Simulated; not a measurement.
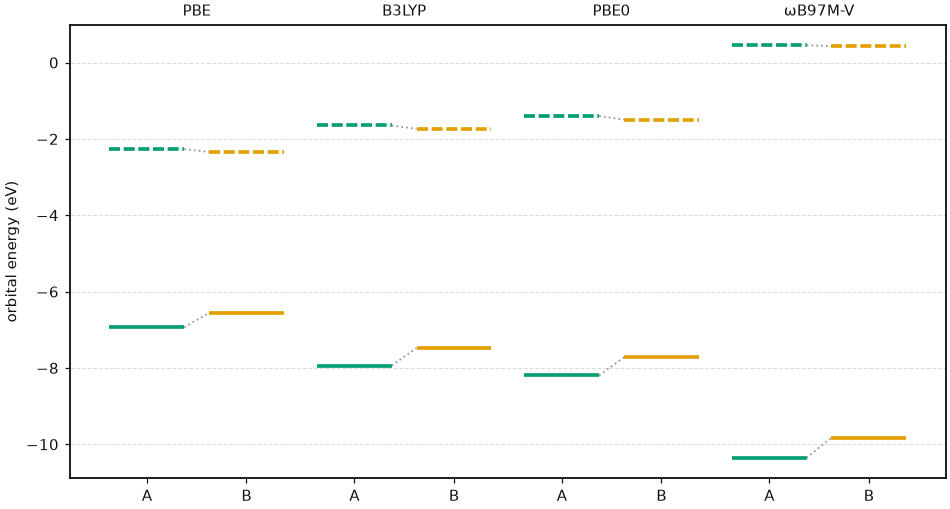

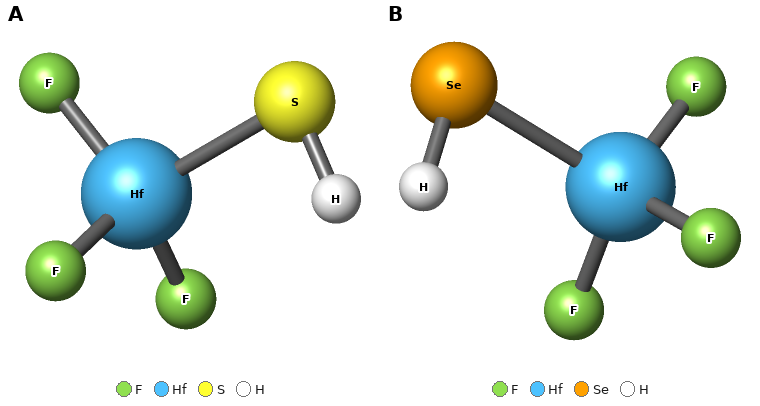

One change: A, HfHSF₃ (SMILES [F][Hf]([F])([F])[SH]), becomes B, HfHSeF₃ (SMILES [F][Hf]([F])([F])[SeH]). SH on Hf is replaced by SeH. HOMO (solid) and LUMO (dashed) computed in def2-TZVPP at PBE0-D4/def2-TZVP geometries, both minima by their frequencies, gas phase. Empty levels above zero depend strongly on the basis.

What does the change do to HOMO and LUMO?

PBE: the HOMO rises by 0.38 eV, the LUMO falls by 0.07 eV, and the separation goes from 4.67 to 4.21 eV. B3LYP: the HOMO rises by 0.46 eV, the LUMO falls by 0.09 eV, and the separation goes from 6.29 to 5.74 eV. PBE0: the HOMO rises by 0.48 eV, the LUMO falls by 0.10 eV, and the separation goes from 6.80 to 6.23 eV. ωB97M-V: the HOMO rises by 0.53 eV, the LUMO falls by 0.02 eV, and the separation goes from 10.81 to 10.25 eV.

Do the functionals agree on the effect?

They agree on the direction for both levels; the HOMO shift lies between 0.38 and 0.53 eV and the LUMO shift between −0.10 and −0.02 eV, while the separations themselves differ by up to 6.1 eV between functionals.

Note: core potentials past krypton; spin-orbit coupling is left out, and with Hf it can shift these values.
